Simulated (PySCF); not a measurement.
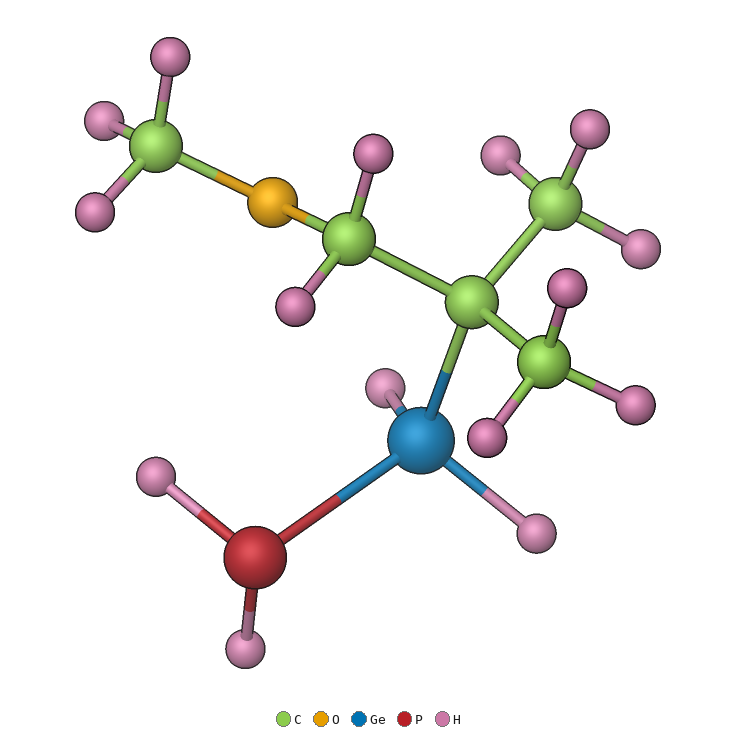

The computed structure is the end point of a PBE0-D3(BJ)/def2-SVP optimisation. No frequency run is at hand to confirm it as a minimum. Method: PBE0/pcSseg-1 in tetrahydrofuran (IEF-PCM) (PySCF 2.14.0).

What does the calculation give?

The species is C₅H₁₅GeOP (`COC[C](C)(C)[GeH2][PH2]`).
- dipole moment: 1.83 D
- HOMO energy (Kohn–Sham orbital): −7.22 eV
- LUMO energy (Kohn–Sham orbital): 0.50 eV
- HOMO–LUMO gap: 7.73 eV

Run time: the PBE0/pcSseg-1 NMR shielding run behind this (23 atoms in its input) took 91 s of wall time on one thread of Arm Neoverse N1, with a peak memory of 1.3 GiB. The host was shared with other jobs, which can slow a run.
